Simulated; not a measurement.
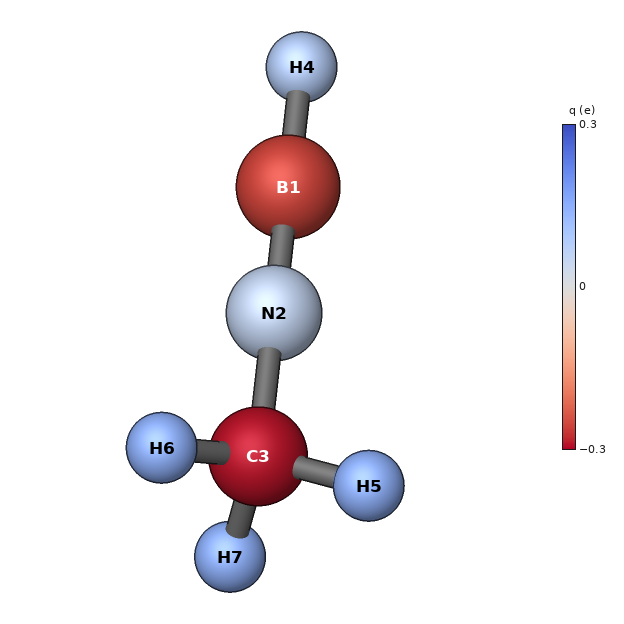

Atoms are coloured by their Mulliken charges. The geometry was computed by an optimisation with PBE0-D4/def2-TZVP. Level of theory: RKS PBE0-D4/def2-TZVP.

Question: Which atom carries the highest charge (most positive or least negative)?

Answer: H5, H6, H7 (0.14 e).

Question: And the lowest?

Answer: C3 (−0.29 e).

List the Mulliken charges.

```tsv
atom	value (e)
B1	−0.25
N2	0.05
C3	−0.29
H4	0.08
H5	0.14
H6	0.14
H7	0.14
```

Mulliken values depend strongly on the basis set and can even reverse the polarity of a bond.

Run time: the PBE0-D4/def2-TZVP relaxation behind this (7 atoms in its input) took 2.7 s of wall time on 4 threads of Intel Xeon 6975P-C. The host was shared, and the program was a development build.
